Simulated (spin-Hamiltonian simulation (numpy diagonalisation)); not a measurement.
# A nitrogen-centred radical: resonance fields against angle

Each point is a computed resonance of a nitrogen-centred radical at 9.4 GHz for one direction of the field in the zx plane; larger points absorb more strongly. Spin S = 1/2; g = 2.0083, 2.0045 and 2.0022 along x, y and z; A(¹⁴N) = 1.97, 9.63 and 80.9 MHz along x, y and z.

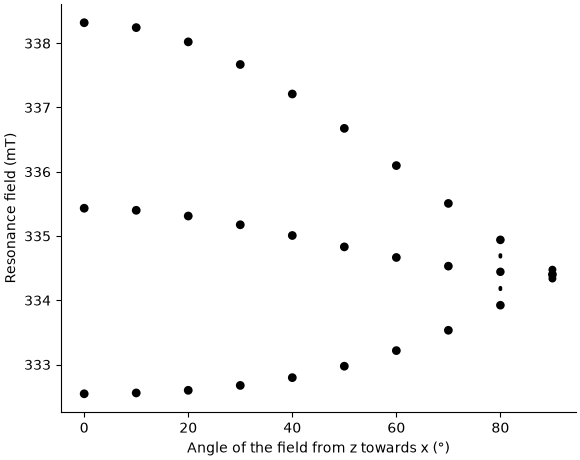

The ¹⁴N nucleus, with spin 1, splits the resonance into three; weaker points in between are transitions in which the nuclear spin turns as well. With the field along z the lines run from 332.5 to 338.3 mT, so |A| = g μ_B ΔB/h = 80.9 MHz for a mean step of 2.89 mT.
